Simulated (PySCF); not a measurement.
```xyz
3
charge 0, multiplicity 1
Zn   -0.3238   -0.6175   -0.8037
Cl    0.3973   -2.2970    0.1971
Cl   -1.0469    1.0620   -1.8026
```

Describe the molecule in this file.

It has 3 atoms: 1 zinc and 2 chlorine (ZnCl2). The point group is D∞h. All atoms lie on one line. Coordination: 1 Zn linear.

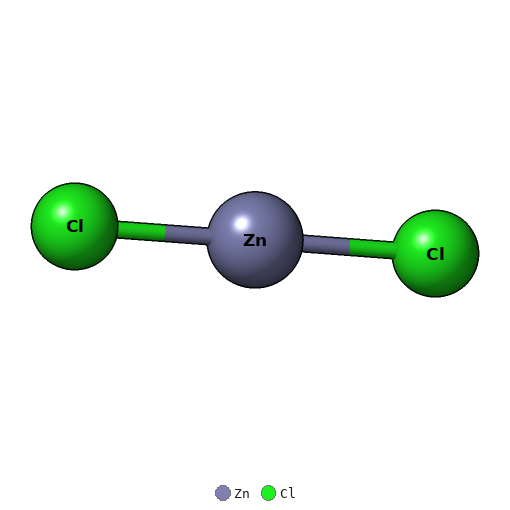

The picture comes from a calculation with PySCF.

Cost: the PBE0-D4/def2-TZVP vibrational analysis behind this (3 atoms in its input) needed 53 s on 4 threads of Arm Neoverse V1. The host was shared with other jobs.
